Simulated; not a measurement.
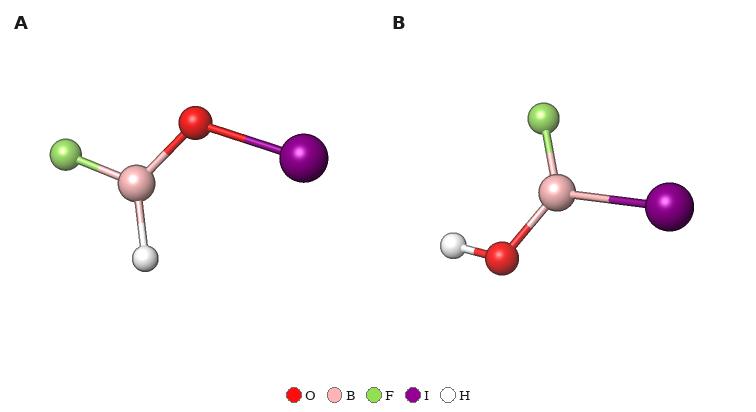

2 stationary structures of one formula. Geometries: PBE0-D4/def2-TZVP. Electronic energies: PBE0-D4/def2-TZVPP, without zero-point energy. No frequency run is at hand to confirm each as a minimum.

### Which is lowest in energy, and by how much?

B is lowest (Cs); A lies 210.6 kJ/mol above it.

Give E(B) − E(A) in kJ/mol at these levels too: PBE-D4/def2-TZVPP; RHF-CCSD(T) (frozen core)/def2-TZVPP; PBE0-D4/def2-TZVP; r2SCAN-D4/def2-TZVPP; PBE0-D4/def2-TZVPP; ωB97M-V/def2-TZVPP; B3LYP-D4/def2-TZVPP.

| level | E(B) − E(A) (kJ/mol) |
| --- | --- |
| PBE-D4/def2-TZVPP | −197.0 |
| RHF-CCSD(T) (frozen core)/def2-TZVPP | −204.4 |
| PBE0-D4/def2-TZVP | −207.3 |
| r2SCAN-D4/def2-TZVPP | −207.3 |
| PBE0-D4/def2-TZVPP | −210.6 |
| ωB97M-V/def2-TZVPP | −202.6 |
| B3LYP-D4/def2-TZVPP | −192.6 |

Cost: 14 timed runs behind this (inputs of 5 atoms) took 1.7 to 66 s of wall time each (median 3.6 s), on 2 threads of Arm Neoverse V1. The hosts were shared with other jobs. The program was a development build.
